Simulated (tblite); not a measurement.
# [C2HBCl2]+ (SMILES [CH+]=[C]B(Cl)Cl): GFN2-xTB

What is the energy change on altering one bond length of [C2HBCl2]+ at GFN2-xTB? The job is set up through a Python script.

Program for the calculation: tblite 0.8.0.

**1. The molecule**

[C2HBCl2]+ has 6 atoms, charge +1, and is taken as a doublet. As SMILES, `[CH+]=[C]B(Cl)Cl`. The shape was relaxed beforehand at GFN2-xTB. This is one conformer, not always the lowest.

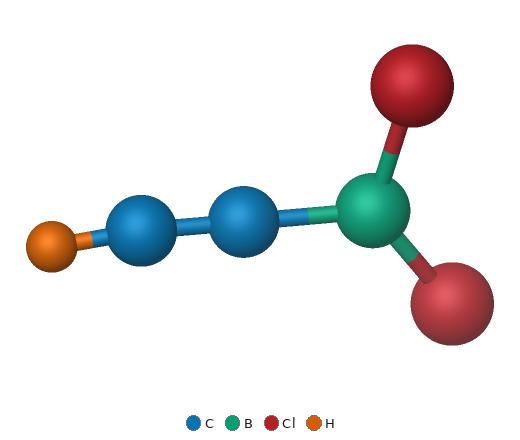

The structure, seen from a chosen angle (carbon blue, boron teal, chlorine red, hydrogen orange).

**2. Vibrational wavenumbers at GFN2-xTB**

Input file start.xyz:

```xyz
6
start geometry
C      0.231355     0.448214     1.545387
C      0.054863     0.094436     0.404133
B     -0.167448    -0.350131    -1.036941
Cl    -0.582799    -1.904278    -1.494136
Cl     0.100877     1.059091    -1.997405
H      0.363152     0.652668     2.578971
```

Input file calc.py:

```python
"""GFN2-xTB harmonic vibrations"""
import json
import numpy as np
from tblite.interface import Calculator
from tblite.interface import symbols_to_numbers
from ase.data import atomic_masses

symbols = list(map(str, np.loadtxt("start.xyz", skiprows=2, usecols=0, dtype=str, ndmin=1)))
numbers = np.array(symbols_to_numbers(symbols))
positions = np.loadtxt("start.xyz", skiprows=2, usecols=(1, 2, 3), ndmin=2) / 0.5291772

tb = Calculator("GFN2-xTB", numbers, positions, charge=1, uhf=1)
tb.set("verbosity", 0)
tb.set("accuracy", 0.01)
tb.add("spin-polarization", 1.0)
wfn = tb.singlepoint()
h = 0.005  # bohr
n = positions.size
H, D = np.zeros((n, n)), np.zeros((n, 3))
for a in range(n):
    g, d = [], []
    for sign in (1, -1):
        x = positions.ravel().copy()
        x[a] += sign * h
        tb.update(x.reshape(-1, 3))
        y = tb.singlepoint()
        g.append(y.get('gradient').ravel())
        d.append(y.get('dipole'))
    H[a], D[a] = (g[0] - g[1]) / (2 * h), (d[0] - d[1]) / (2 * h)
mass = np.repeat(atomic_masses[numbers], 3)
H = (H + H.T) / 2 / np.sqrt(np.outer(mass, mass))
# project out translations and rotations
com = positions - atomic_masses[numbers] @ positions / atomic_masses[numbers].sum()
T = [np.tile(v, len(numbers)) for v in np.eye(3)] + [np.cross(com, v).ravel() for v in np.eye(3)]
U, sv, _ = np.linalg.svd((np.array(T) * np.sqrt(mass)).T)
Q = U[:, (sv > 1e-3 * sv.max()).sum():]
w, V = np.linalg.eigh(Q.T @ H @ Q)
freq = np.sign(w) * np.sqrt(np.abs(w)) * 5140.487
inten = (((Q @ V).T / np.sqrt(mass)) @ D) ** 2
inten = inten.sum(axis=1) * 974.88
print(f"E = {wfn.get('energy'):.8f} Eh, max gradient {np.abs(wfn.get('gradient')).max():.2e} Eh/bohr")
print("mode   frequency/cm^-1   IR/(km/mol)")
for i, (v, s) in enumerate(zip(freq, inten), 1):
    print(f"{i:4d} {v:14.2f} {s:14.3f}")
zpe = freq[freq > 0].sum() / 2 / 219474.63
print(f"imaginary modes: {(freq < -10).sum()}, zero-point energy {zpe:.6f} Eh = {zpe * 2625.4996:.4f} kJ/mol")
out = {k: np.asarray(wfn.get(k)).tolist() for k in ("energy", "gradient", "charges", "dipole", "orbital-energies", "orbital-occupations")}
out.update(symbols=symbols, positions=(positions * 0.529177210903).tolist(), frequencies=freq.tolist(), intensities=inten.tolist(), zpe=zpe)
json.dump(out, open("results.json", "w"))
```

Started as:

```
$ python calc.py
```

Output:

```text
E = -14.57639498 Eh, max gradient 1.80e-05 Eh/bohr
mode   frequency/cm^-1   IR/(km/mol)
   1         101.89          2.477
   2         212.02          3.753
   3         224.57          2.778
   4         357.26         10.216
   5         429.47         16.629
   6         450.22          0.966
   7         653.77         34.069
   8         666.49         32.315
   9         704.72         34.430
  10         962.22          5.065
  11        2111.87        212.634
  12        3238.21        297.001
imaginary modes: 0, zero-point energy 0.023039 Eh = 60.4876 kJ/mol
```

Wall time 0.65 s (1 thread of Intel Xeon at 2.70GHz, shared host).

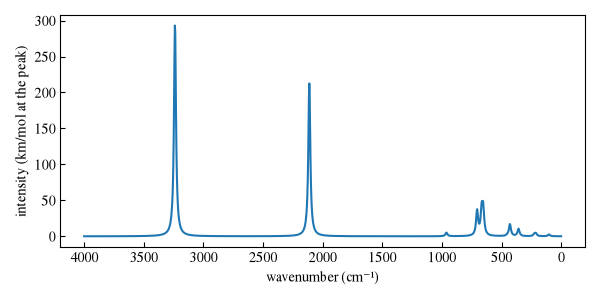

Harmonic infrared spectrum, unscaled, lines broadened by 10 cm⁻¹.

**3. The distorted shape: energy and gradient at GFN2-xTB**

Input file input.xyz:

```xyz
6

C      0.191632     0.239582     1.687206
C      0.014432    -0.119298     0.547306
B     -0.207848    -0.564038    -0.894134
Cl    -0.624058    -2.117268    -1.355534
Cl     0.101150     1.059140    -1.990900
H      0.323202     0.443442     2.721246
```

Input file calc.py:

```python
import json
import numpy as np
from tblite.interface import Calculator
from tblite.interface import symbols_to_numbers

symbols = list(map(str, np.loadtxt("input.xyz", skiprows=2, usecols=0, dtype=str, ndmin=1)))
numbers = np.array(symbols_to_numbers(symbols))
positions = np.loadtxt("input.xyz", skiprows=2, usecols=(1, 2, 3), ndmin=2) / 0.52917721

tb = Calculator("GFN2-xTB", numbers, positions, charge=1, uhf=1)
tb.set("accuracy", 0.1)
tb.add("spin-polarization", 1.0)
sp = tb.singlepoint()

print(f"total energy: {sp.get('energy'):.8f} Eh")
eps = np.atleast_2d(sp.get("orbital-energies")) * 27.211386
occ = np.atleast_2d(sp.get("orbital-occupations"))
filled = occ.sum(axis=0) if eps.shape[0] == 1 else occ[0]
homo = np.nonzero(filled > 0.5)[0].max()
print(f"HOMO {eps[0, homo]:.4f} eV")
if homo + 1 < eps.shape[1]:
    print(f"LUMO {eps[0, homo + 1]:.4f} eV, gap {eps[0, homo + 1] - eps[0, homo]:.4f} eV")
mu = sp.get("dipole") * 2.541746
print(f"|mu|: {np.linalg.norm(mu):.4f} D, components " + " ".join(f"{c:.4f}" for c in mu))
q = sp.get("charges")
g = sp.get("gradient")
print("atom     charge      dE/dx        dE/dy        dE/dz   (Eh/bohr)")
for i, s in enumerate(symbols):
    print(f"{s:<2}{i + 1:<3} {q[i]:9.4f} {g[i, 0]:12.7f} {g[i, 1]:12.7f} {g[i, 2]:12.7f}")
print(f"gradient norm {np.linalg.norm(g):.6f} Eh/bohr")
out = {k: np.asarray(sp.get(k)).tolist() for k in ("energy", "gradient", "charges", "dipole", "orbital-energies", "orbital-occupations")}
out.update(symbols=symbols, positions=(positions * 0.529177210903).tolist())
json.dump(out, open("results.json", "w"))
```

Started as:

```
$ python calc.py
```

Output:

```text
------------------------------------------------------------
  cycle        total energy    energy error   density error
------------------------------------------------------------
      1     -14.44733226393  -1.4602297E+01   2.6246821E-01
      2     -14.45087053521  -3.5382713E-03   1.9896773E-01
      3     -14.45800684346  -7.1363082E-03   1.5296016E-01
      4     -14.39691248479   6.1094359E-02   2.0541433E-01
      5     -14.55191706532  -1.5500458E-01   7.2328009E-02
      6     -14.55928714481  -7.3700795E-03   5.5856645E-02
      7     -14.55936723052  -8.0085708E-05   5.4976073E-02
      8     -14.56474527140  -5.3780409E-03   1.0364247E-02
      9     -14.56481955869  -7.4287286E-05   7.1986830E-03
     10     -14.56480453875   1.5019935E-05   4.1504971E-03
     11     -14.56492629970  -1.2176095E-04   3.2439884E-03
     12     -14.56495037794  -2.4078238E-05   2.5152383E-03
     13     -14.56494715823   3.2197104E-06   3.8995044E-03
     14     -14.56495385595  -6.6977211E-06   3.1843959E-03
     15     -14.56497180822  -1.7952265E-05   1.4279597E-03
     16     -14.56497384106  -2.0328421E-06   8.1447844E-04
     17     -14.56497494333  -1.1022670E-06   1.0667446E-04
     18     -14.56497499132  -4.7991596E-08   6.5419335E-05
     19     -14.56497499419  -2.8732465E-09   6.1456647E-05
     20     -14.56497499370   4.9017324E-10   6.1894967E-05
     21     -14.56497499899  -5.2854148E-09   2.8999403E-05
     22     -14.56497500044  -1.4580461E-09   2.6951421E-06
     23     -14.56497500045  -6.8336448E-12   5.6981440E-07
------------------------------------------------------------

 total:                                   0.012 sec
total energy: -14.56497500 Eh
HOMO -17.7559 eV
LUMO -14.0436 eV, gap 3.7122 eV
|mu|: 3.3835 D, components -0.5995 -1.4933 -2.9764
atom     charge      dE/dx        dE/dy        dE/dz   (Eh/bohr)
C 1      0.0295   -0.0003134   -0.0002172   -0.0030364
C 2      0.0041    0.0007728   -0.0020960    0.0162616
B 3      0.3724   -0.0022370   -0.0111045    0.0054186
Cl4      0.1976   -0.0041998   -0.0174818    0.0010796
Cl5      0.1805    0.0059168    0.0308595   -0.0202393
H 6      0.2158    0.0000605    0.0000399    0.0005158
gradient norm 0.046455 Eh/bohr
```

Wall time 0.29 s (1 thread of Intel Xeon at 2.70GHz, shared host).

**4. Summary of results**

At GFN2-xTB:

```
                                                          quantity         value
                                         first shape: total energy  -14.57639 Eh
                                 first shape: HOMO energy (α spin)     -17.63 eV
                                 first shape: LUMO energy (α spin)     -13.81 eV
                             first shape: largest force on an atom    0.001 eV/Å
                           first shape: lowest harmonic wavenumber      102 cm⁻¹
                          first shape: highest harmonic wavenumber     3238 cm⁻¹
                                    first shape: zero-point energy   60.5 kJ/mol
                                     distorted shape: total energy  -14.56498 Eh
                             distorted shape: HOMO energy (α spin)     -17.76 eV
                             distorted shape: LUMO energy (α spin)     -14.04 eV
                         distorted shape: largest force on an atom    1.922 eV/Å
energy change with the B3–Cl5 bond stretched from 1.726 to 1.983 Å      0.311 eV
```

With the B3–Cl5 bond stretched from 1.726 to 1.983 Å the energy rises by 0.31 eV (7.2 kcal/mol). All 12 modes are real, so the shape is a minimum at this level.
